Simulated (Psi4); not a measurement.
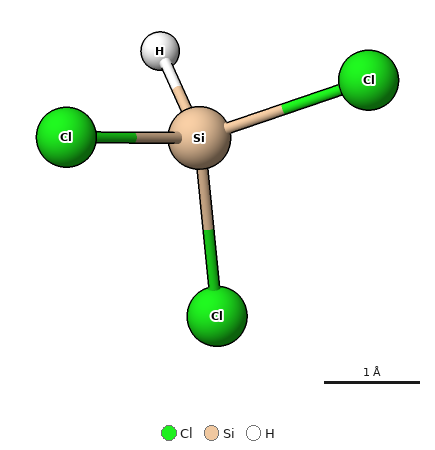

Figure 1. The structure as given in the input (ball-and-stick view, seen at a tilt).

Run report: SiHCl$_{3}$, molecular dynamics (part 1 of 2)

System: SiHCl$_{3}$, SMILES Cl[SiH](Cl)Cl.
Method: MP2/def2-SVP, RHF (Psi4 1.11).

The geometry comes from this level: PBE0-D4/def2-TZVP.

### Input file (cl3hsi_ase.py)
```python
import numpy as np
from ase.calculators.psi4 import Psi4
from ase.io import read
from ase import units
from ase.md.velocitydistribution import MaxwellBoltzmannDistribution, Stationary
from ase.md.verlet import VelocityVerlet

a = read('cl3hsi.xyz')
calc = Psi4(atoms=a, method='mp2', basis='def2-SVP', memory='1600MB', num_threads=1, charge=0, multiplicity=1, label='calc', reference='rhf')
calc.psi4.set_options({'num_frozen_docc': 20})
a.calc = calc

MaxwellBoltzmannDistribution(a, temperature_K=600.0, rng=np.random.default_rng(213))
Stationary(a)
dyn = VelocityVerlet(a, 1.0 * units.fs)
def show():
    ep, ek = a.get_potential_energy(), a.get_kinetic_energy()
    print(f'step {dyn.nsteps:3d}  Epot {ep:14.6f}  Ekin {ek:9.6f}  Etot {ep + ek:14.6f} eV  T {a.get_temperature():7.1f} K')
dyn.attach(show)
dyn.run(15)
```

### File cl3hsi.xyz
```
5
Cl3HSi
Cl     1.690930    -0.571430     0.891880
Si    -0.081300    -0.012690     0.075440
Cl     0.017700     1.933700    -0.491290
Cl    -0.476020    -1.170520    -1.544190
H     -1.151310    -0.179060     1.068150
```

Machine: 1 thread of AMD EPYC (Zen 3), 192 GiB of memory available, shared host.

Run as:
```bash
python cl3hsi_ase.py
```

### The program's output
```
gradient() will perform analytic gradient computation.
    SCF Algorithm Type (re)set to DF.

   => Loading Basis Set <=

    Name: DEF2-SVP
    Role: ORBITAL
    Keyword: BASIS

         ---------------------------------------------------------
                                   SCF
                              RHF Reference
                        1 Threads,   1525 MiB Core
         ---------------------------------------------------------

  ==> Geometry <==

    Molecular point group: c1
    Full point group: C1

    Geometry (in Angstrom), charge = 0, multiplicity = 1:

       Center              X                  Y                   Z               Mass
    ------------   -----------------  -----------------  -----------------  -----------------
         CL           1.394171662776    -0.675457659024     1.194452747445    34.968852682000
         SI          -0.351997885884    -0.042950971080     0.278126191932    27.976926534650
         CL          -0.227020146890     1.993636572839    -0.162234254040    34.968852682000
         CL          -0.845161804564    -1.278213994161    -1.291180710722    34.968852682000
         H           -1.400830244782    -0.194370271687     1.264600052365     1.007825032230

  Running in c1 symmetry.

  Rotational constants: A =      0.08062  B =      0.07413  C =      0.04072 [cm^-1]
  Rotational constants: A =   2416.99632  B =   2222.27118  C =   1220.79082 [MHz]
  Nuclear repulsion =  330.380811267018203

  Charge       = 0
  Multiplicity = 1
  Electrons    = 66
  Nalpha       = 33
  Nbeta        = 33

  ==> Algorithm <==

  SCF Algorithm Type is DF.
  DIIS enabled.
  MOM disabled.
  Fractional occupation disabled.
  Guess Type is SAD.
  Energy threshold   = 1.00e-10
  Density threshold  = 1.00e-10
  Integral threshold = 1.00e-12

  ==> Primary Basis <==

  Basis Set: DEF2-SVP
    Blend: DEF2-SVP
    Number of shells: 35
    Number of basis functions: 77
    Number of Cartesian functions: 81
    Spherical Harmonics?: true
    Max angular momentum: 2

   => Loading Basis Set <=

    Name: (DEF2-SVP AUX)
    Role: JKFIT
    Keyword: DF_BASIS_SCF

  ==> Integral Setup <==

  DFHelper Memory: AOs need 0.026 GiB; user supplied 1.118 GiB.
  SCF_SUBTYPE=INCORE selected. In-core MEM_DF algorithm will be used.
  Using in-core AOs.

  ==> MemDFJK: Density-Fitted J/K Matrices <==

    J tasked:                   Yes
    K tasked:                   Yes
    wK tasked:                   No
    Memory [MiB]:              1144
    Algorithm:                 Core
    Schwarz Cutoff:           1E-12
    Mask sparsity (%):       3.6431
    Fitting Condition:        1E-10

   => Auxiliary Basis Set <=

  Basis Set: (DEF2-SVP AUX)
    Blend: DEF2-UNIVERSAL-JKFIT
    Number of shells: 158
    Number of basis functions: 530
    Number of Cartesian functions: 640
    Spherical Harmonics?: true
    Max angular momentum: 4

  Minimum eigenvalue in the overlap matrix is 1.3605702281E-02.
  Reciprocal condition number of the overlap matrix is 3.6986641647E-03.
    Using symmetric orthogonalization.

  ==> Pre-Iterations <==

  SCF Guess: Superposition of Atomic Densities via on-the-fly atomic UHF (no occupation information).

   -------------------------
    Irrep   Nso     Nmo
   -------------------------
     A         77      77
   -------------------------
    Total      77      77
   -------------------------

  ==> Iterations <==

                           Total Energy        Delta E     RMS |[F,P]|

   @DF-RHF iter SAD: -1667.36871504422811   -1.66737e+03   0.00000e+00
   @DF-RHF iter   1: -1667.59823577689485   -2.29521e-01   3.17242e-03 DIIS/ADIIS
   @DF-RHF iter   2: -1667.62928721797971   -3.10514e-02   1.56845e-03 DIIS/ADIIS
   @DF-RHF iter   3: -1667.63800692379527   -8.71971e-03   2.34642e-04 DIIS/ADIIS
   @DF-RHF iter   4: -1667.63839788292171   -3.90959e-04   4.60578e-05 DIIS
   @DF-RHF iter   5: -1667.63841618556512   -1.83026e-05   1.25811e-05 DIIS
   @DF-RHF iter   6: -1667.63841765372899   -1.46816e-06   2.72691e-06 DIIS
   @DF-RHF iter   7: -1667.63841772743581   -7.37068e-08   4.33601e-07 DIIS
   @DF-RHF iter   8: -1667.63841772911769   -1.68188e-09   1.17700e-07 DIIS
   @DF-RHF iter   9: -1667.63841772921342   -9.57243e-11   3.00049e-08 DIIS
   @DF-RHF iter  10: -1667.63841772922387   -1.04592e-11   6.30678e-09 DIIS
   @DF-RHF iter  11: -1667.63841772922524   -1.36424e-12   1.50192e-09 DIIS
   @DF-RHF iter  12: -1667.63841772922433    9.09495e-13   3.02620e-10 DIIS
   @DF-RHF iter  13: -1667.63841772922456   -2.27374e-13   4.20756e-11 DIIS
  Energy and wave function converged.

  ==> Post-Iterations <==

    Orbital Energies [Eh]
    ---------------------

    Doubly Occupied:

       1A   -104.818801     2A   -104.814718     3A   -104.811022
       4A    -68.896760     5A    -10.582919     6A    -10.578179
       7A    -10.574987     8A     -8.057381     9A     -8.054729
      10A     -8.054680    11A     -8.052628    12A     -8.050030
      13A     -8.049990    14A     -8.049451    15A     -8.046829
      16A     -8.046808    17A     -6.256325    18A     -4.367486
      19A     -4.367339    20A     -4.365775    21A     -1.143371
      22A     -1.108839    23A     -1.102404    24A     -0.727536
      25A     -0.581147    26A     -0.576851    27A     -0.571103
      28A     -0.504012    29A     -0.501472    30A     -0.485419
      31A     -0.480628    32A     -0.469282    33A     -0.467545

    Virtual:

      34A      0.126642    35A      0.158140    36A      0.171434
      37A      0.199802    38A      0.278295    39A      0.447532
      40A      0.466853    41A      0.471903    42A      0.520897
      43A      0.524005    44A      0.661062    45A      0.678645
      46A      0.686213    47A      0.784342    48A      0.788213
      49A      0.853895    50A      0.956916    51A      0.982302
      52A      1.004927    53A      1.008178    54A      1.009967
      55A      1.013369    56A      1.013595    57A      1.021659
      58A      1.025405    59A      1.031696    60A      1.042667
      61A      1.068323    62A      1.069332    63A      1.180761
      64A      1.191553    65A      1.194571    66A      1.213896
      67A      1.225219    68A      1.225718    69A      1.321053
      70A      1.325150    71A      1.339748    72A      1.585641
      73A      1.598446    74A      1.628762    75A      1.887214
      76A      1.900461    77A      2.401686

    Final Occupation by Irrep:
              A
    DOCC [    33 ]
    NA   [    33 ]
    NB   [    33 ]

  @DF-RHF Final Energy: -1667.63841772922456

   => Energetics <=

    Nuclear Repulsion Energy =            330.3808112670182027
    One-Electron Energy =               -2964.8055703076056488
    Two-Electron Energy =                 966.7863413113630031
    Total Energy =                      -1667.6384177292245568

Computation Completed

Properties will be evaluated at   0.000000,   0.000000,   0.000000 [a0]

Properties computed using the SCF density matrix

 Multipole Moments:

 ------------------------------------------------------------------------------------
     Multipole            Electronic (a.u.)      Nuclear  (a.u.)        Total (a.u.)
 ------------------------------------------------------------------------------------

 L = 1.  Multiply by 2.5417464519 to convert [e a0] to [Debye]
 Dipole X            :          1.3058824           -1.6156696           -0.3097872
 Dipole Y            :          0.1628255           -0.2197378           -0.0569123
 Dipole Z            :         -1.2876351            1.4286500            0.1410149
 Magnitude           :                                                    0.3450976

 ------------------------------------------------------------------------------------

	total time  =          1 seconds =       0.02 minutes

  //>>>>>>>>>>>>>>>>>>>>>>>>>>>>>>>>>>>//
  //               DFMP2               //
  //<<<<<<<<<<<<<<<<<<<<<<<<<<<<<<<<<<<//

   => Loading Basis Set <=

    Name: (DEF2-SVP AUX)
    Role: RIFIT
    Keyword: DF_BASIS_MP2

	 --------------------------------------------------------
	                          DF-MP2
	      2nd-Order Density-Fitted Moller-Plesset Theory
	              RMP2 Wavefunction,   1 Threads

	 --------------------------------------------------------

   => Auxiliary Basis Set <=

  Basis Set: (DEF2-SVP AUX)
    Blend: DEF2-SVP-RI
    Number of shells: 86
    Number of basis functions: 262
    Number of Cartesian functions: 307
    Spherical Harmonics?: true
    Max angular momentum: 3

	 --------------------------------------------------------
	                 NBF =    77, NAUX =   262
	 --------------------------------------------------------
	   CLASS    FOCC     OCC    AOCC    AVIR     VIR    FVIR
	   PAIRS      20      33      13      44      44       0
	 --------------------------------------------------------

  DFHelper Memory: AOs need 0.026 GiB; user supplied 1.118 GiB.
  SCF_SUBTYPE=INCORE selected. In-core MEM_DF algorithm will be used.
  Using in-core AOs.

         ------------------------------------------------------------
                                     CPHF
         ------------------------------------------------------------

  ==> Geometry <==

    Molecular point group: c1
    Full point group: C1

    Geometry (in Angstrom), charge = 0, multiplicity = 1:

       Center              X                  Y                   Z               Mass
    ------------   -----------------  -----------------  -----------------  -----------------
         CL           1.394171662776    -0.675457659024     1.194452747445    34.968852682000
         SI          -0.351997885884    -0.042950971080     0.278126191932    27.976926534650
         CL          -0.227020146890     1.993636572839    -0.162234254040    34.968852682000
         CL          -0.845161804564    -1.278213994161    -1.291180710722    34.968852682000
         H           -1.400830244782    -0.194370271687     1.264600052365     1.007825032230

  Nuclear repulsion =  330.380811267018203
  Reference energy  = -1667.638417729224557

  ==> Basis Set <==

  Basis Set: DEF2-SVP
    Blend: DEF2-SVP
    Number of shells: 35
    Number of basis functions: 77
    Number of Cartesian functions: 81
    Spherical Harmonics?: true
    Max angular momentum: 2
```

Cost: the Psi4 run behind this (5 atoms in its input) took 67 s (wall time) on one thread of AMD EPYC 7R43 (Zen 3). The machine was shared, so the time is rough.
